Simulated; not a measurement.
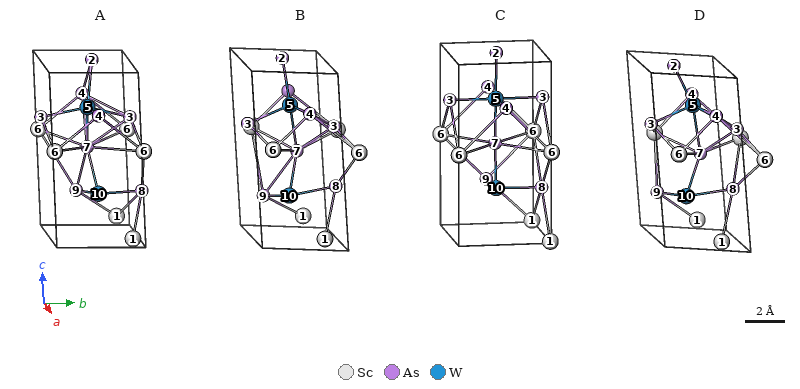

4 geometries from one relaxation of a crystal of ScAs₃W (built on the AlFe3C-221 type type), in shuffled order. A ball-and-stick model of the cell of the calculation, reduced to other axes, seen slightly off an axis. Lengths and directions refer to the drawn axes.

Case: shaken.

All numbers below come from an electronic-structure code, DFT, PBEsol, plane waves, PAW. (plane-wave cutoff 420 eV; k-point mesh 2 × 4 × 4; occupations fermi dirac; smearing width 0.05 eV; no spin polarisation; cell and atoms relaxed; force threshold 0.01 eV/Å; at most 120 steps)

**Put them in the order of the run, from the start to the converged end.**

C, A, B, D. They are steps 0, 6, 12, 22, at +544 meV per atom, +164 meV per atom, +41.0 meV per atom relative to the last. The largest move relative to the cell is that of Sc1, 1.51 Å roughly along −b. By element the largest moves are Sc 1.51 Å, As 1.30 Å, W 0.59 Å. The drawn cell changes as follows: a 4.715 → 4.873 Å (+3.4 %), b 4.897 → 4.508 Å (−8.0 %), c 9.640 → 9.295 Å (−3.6 %), α 91.1° → 100.1°, β 90.4° → 91.0°, γ 90.8° → 83.6°; the volume changes by −10.2 %. Some distances before and after: As7–As8 5.753 → 3.259 Å, Sc1–As4 3.631 → 5.798 Å, Sc1–As3 3.436 → 5.320 Å, Sc6–As9 3.465 → 5.156 Å. Near contacts open, among them: Sc1–As2 (3.38 → 4.50 Å), Sc1–As3 (3.44 → 5.32 Å), Sc1–As8 (3.35 → 4.63 Å), Sc6–As9 (3.47 → 5.16 Å). Among the angles between lasting bonds that change: As4–Sc1–As9 175.4° → 108.8°, Sc6–As8–W10 90.0° → 143.0°, Sc1–As4–Sc6 176.5° → 123.8°. The space group stays P1 (No. 1). The energy falls by 544 meV per atom in 21 accepted moves (22 points after the start). Largest force component: 2.4 eV/Å at the start, 0.008 eV/Å at the end. Pressure: 1.92 GPa at the start and −0.01 GPa at the end. At 1 point the geometry stayed and the basis and grid were re-selected for the new cell (energy shift of 0.1 meV per atom at most each time). Cost: 5.7 min on 2 threads of Arm Neoverse V2 (shared host), peak memory 0.68 GiB.
